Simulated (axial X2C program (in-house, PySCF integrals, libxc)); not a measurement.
## Relativistic diatomic calculation, with input and output: MtC

System: MtC, single determinant with M_S = 1/2 and |Λ| = 2.
Method: HF, spin-free X2C-1e, Mt dyall-cv3z, C dyall-v3z (cores contracted) (axial X2C program (in-house, PySCF integrals, libxc)).

**The program's output**
```
spin-free X2C-1e  HF
basis functions 263  fitting functions 1197  grid points 5074
iter        total energy     max residual
   1     -43711.647683357     1.66e+00
   2     -43711.698454161     8.68e-03
   3     -43711.700289978     8.95e-03
   4     -43711.700962226     8.28e-03
   5     -43711.701435236     5.34e-03
   6     -43711.701934619     4.77e-03
   7     -43711.702625321     4.22e-03
   8     -43711.703330849     4.33e-03
   9     -43711.704059342     3.32e-03
  10     -43711.705480304     2.57e-03
  11     -43711.706482421     1.13e-03
  12     -43711.706458870     1.26e-03
  13     -43711.706570992     8.78e-04
  14     -43711.706596435     4.69e-04
  15     -43711.706615748     1.70e-04
  16     -43711.706616702     1.50e-04
  17     -43711.706617171     8.10e-05
  18     -43711.706617301     5.79e-05
  19     -43711.706617367     1.75e-05
  20     -43711.706617378     5.27e-06
  21     -43711.706617380     2.92e-06
converged
one-electron -59289.32993765  Coulomb 16046.67229592  exact exchange -670.02568641  xc functional 0.00000000  nuclear repulsion 200.97671077
correlated 13  virtual 303  natural virtual 90  E(MP2) -0.461408655  MP2 remainder -0.030763654
iter   CCSD correlation   residual
   1     -0.381221577   2.70e-01
   2     -0.405990040   1.39e-01
   3     -0.416424565   5.93e-02
   4     -0.419674021   2.99e-02
   5     -0.421635871   1.49e-02
   6     -0.421892854   4.94e-03
   7     -0.421976408   1.95e-03
   8     -0.422013255   6.76e-04
   9     -0.422011228   2.69e-04
  10     -0.422014880   1.12e-04
  11     -0.422011044   4.11e-05
  12     -0.422011733   1.75e-05
  13     -0.422011051   8.81e-06
  14     -0.422010595   4.54e-06
  15     -0.422010423   2.44e-06
  16     -0.422010251   1.33e-06
  17     -0.422010164   6.30e-07
  18     -0.422010157   2.56e-07
(T) -0.026296289835411418  T1 0.0897  D1 0.1583  max T2 0.067
```

**The points of the curve**

```csv
R (Å),E (hartree),"dipole (D; origin at the first atom, positive when the second is positive)",highest filled (eV),lowest empty (eV)
1.619,−43711.693023,−3.08,−9.50,0.45
1.670,−43711.702738,−3.13,−9.55,0.43
1.722,−43711.706617,−3.15,−9.61,0.43
1.782,−43711.706334,−3.09,−9.68,0.44
1.843,−43711.703098,−2.85,−9.75,0.47
1.920,−43711.697175,−2.48,−9.81,0.51
```

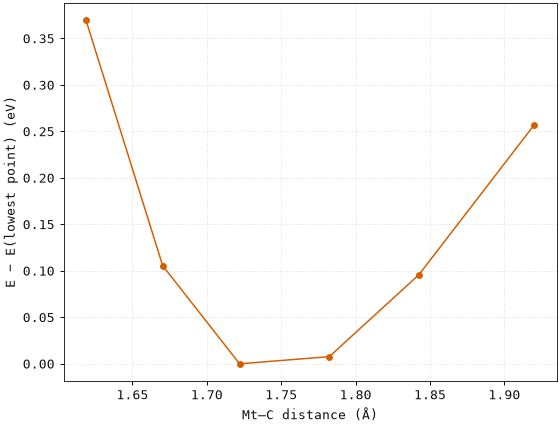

Energy at 6 bond lengths, for one set of occupations held fixed; the line joins the points. A polynomial of degree 4 through 6 points gives rₑ = 1.747 Å, ωₑ = 860.9 cm⁻¹, ωₑxₑ = 17 cm⁻¹ and Bₑ = 0.4803 cm⁻¹. The minimum lies 2.79 eV below Mt + C, each computed as one determinant at the same level.

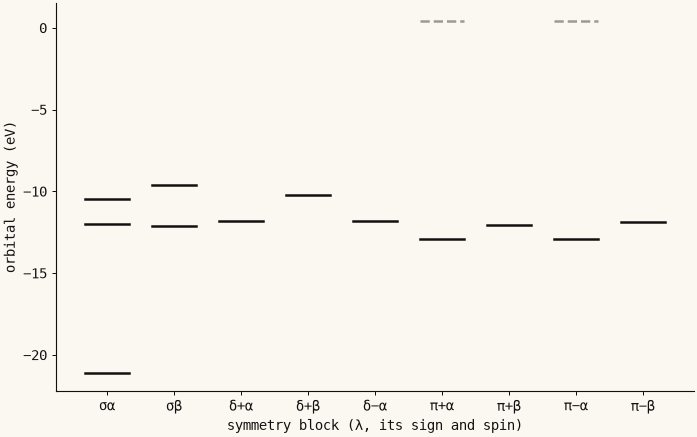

Orbital energies near the frontier at 1.72 Å, filled (solid) and empty (dashed); a label such as π−α means λ = −1 and α spin. The highest filled orbital (σβ; 55 % Mt s, 21 % Mt d) lies at −9.61 eV, the lowest empty one (π+α; 79 % Mt p, 17 % C p) at 0.43 eV.

**Input**
```
{"zs": [109, 6], "q": 0, "bas": ["dyall-cv3z", "dyall-v3z"], "levels": ["PBE0", "HF", "BP86"], "cc": true, "r0": 1.92, "thr": -2.0, "nmax": 90, "npts": 10, "nst": 2, "ntry": 6}
```

The line is the task of a batch: nuclear charges, charge, bases, the levels to run, a first guess of the distance and further settings. This report covers HF without spin-orbit coupling. The log is that of the reference distance 1.722 Å.

The run was one of a batch that the task file lists, launched with:
```bash
python <driver script> task.json out
```

**Key numbers**

- outcome: converged
- bond length rₑ: 1.747 Å
- ωₑ: 860.9 cm⁻¹
- energy at the minimum: −43711.70699 hartree
- depth below the fragments: 2.79 eV
- largest ⟨S²⟩ along the curve: 2.28
- hardware: 1 thread of Arm Neoverse V1, 24 GiB of memory available, shared host
- wall time: 6.8 s

**Notes**

Hartree–Fock lacks correlation, so it usually binds too weakly. ⟨S²⟩ reaches 2.28 where a pure state of this multiplicity has 0.75, so the determinant is spin-contaminated. Limits: 6 of the 10 points asked for were kept.
